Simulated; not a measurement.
# WH (sextet): inputs that go wrong at distance W1–H2 = 1.713 Å

1 input is run for WH (sextet) as typed; the log has to tell whether the result can be used and what must change.

Computed with an electronic-structure code, Gaussian basis. Level: the settings change from run to run.

14 further runs of the same task are left out: 2 for a known fault of the program, 10 that didn't finish, 2 set aside as unsound or not needed.

## (1) What is computed

The geometry derives from a PBE0/def2-TZVP stationary point (not a proven minimum). One bond is set to the value named and the two fragments are kept rigid. No spin-orbit coupling is included. Elements past krypton take def2 core potentials.

2 atoms, charge 0, spin multiplicity 6.

Atoms are counted from 1 here; the program's logs count them from 0.

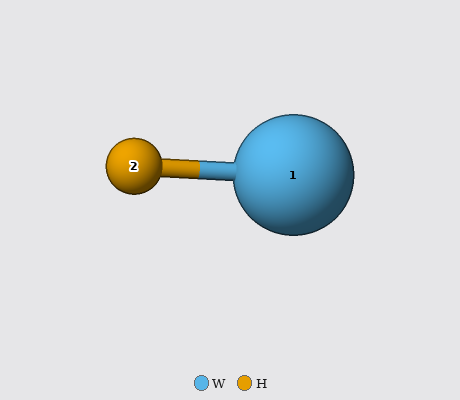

The structure; tungsten blue, hydrogen amber; atoms are numbered from 1 in the order of the file.

## (2) Attempt 1

in.yaml reads:

```yaml
crystal:
  periodic: [false, false, false]
  atoms:
    - {symbol: W, position_ang: [0.000000, 0.000000, 0.000000]}
    - {symbol: H, position_ang: [0.000000, 0.000000, 1.712600]}
basis:
  gaussian: {orbitals: def2-SVPD}
magnetization: {spin_polarized: false, initial_magnetization: 5}
correlation: {method: fic_mrcisd_q, electrons: outside_noble_gas, active_space: {window: {electrons: 7, orbitals: 7}, places: [1, 2]}}
scf: {lower_state_search: full}
```

Run with:

```sh
$ dft run in.yaml --threads 1 --pin off --events-out ev --progress --plain --max-ram 2393MiB
```

Log:

```text
Error: invalid value for `correlation.active_space`: name one of window, places and ras
```

It took 0.03 s on 1 thread of Arm Neoverse V2, shared host.

What is wrong: The run was refused. The active space is defined twice. Fix: keep one definition.

## (3) How the runs ended

| attempt | level | ended | cause | time |
| --- | --- | --- | --- | --- |
| 1 | MRCISD+Q(7,7)/def2-SVPD | refused | the active space is defined twice | 0.03 s |

1 refused.
